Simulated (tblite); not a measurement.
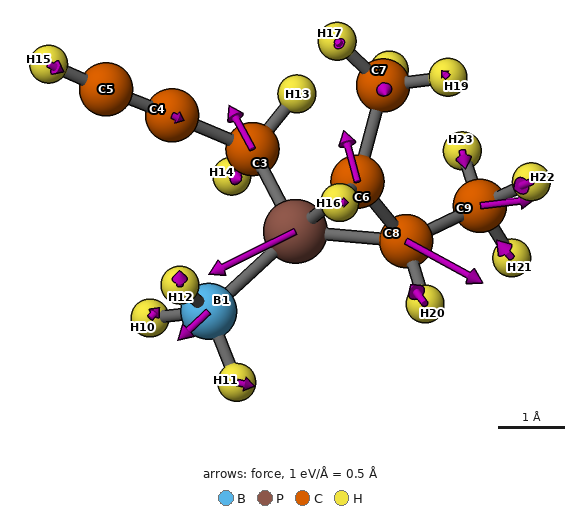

Starting geometry of C$_{7}$H$_{14}$BP with the computed forces as purple arrows. Style: ball-and-stick. Shown face on.

The calculation used GFN2-xTB geometry optimisation, gas phase (tblite 0.8.0). 

What follows when this structure is relaxed?

Answer. It isn't relaxed: the largest force vector, on the P atom, is 3.03 eV/Å. The final displacements have little in common with the starting forces (cosine between the two patterns 0.09). The atom that moves furthest after the best rigid fit is an H atom (1.52 Å). By element the largest moves are H 1.52 Å, C 1.05 Å, B 0.48 Å, P 0.33 Å. Near-neighbour distances that change, for instance: C–P 1.752 → 1.842 Å, C–P 1.813 → 1.866 Å, B–P 1.905 → 1.947 Å, C–H 1.130 → 1.090 Å. Among the angles between lasting bonds that change: C–P–C 124.1° → 107.9°, B–P–C 112.9° → 125.3°, P–B–H 112.7° → 103.2°. Among other motions, torsion angles change about B–P by about 50°, C–C by about 20°. After 191 geometry steps the energy has fallen by 0.822 eV.

The GFN2-xTB geometry optimisation behind this (23 atoms in its input) needed 1.4 s of wall time on one thread of Arm Neoverse V2, with a peak memory of 0.18 GiB. The host was shared, so the time is rough.
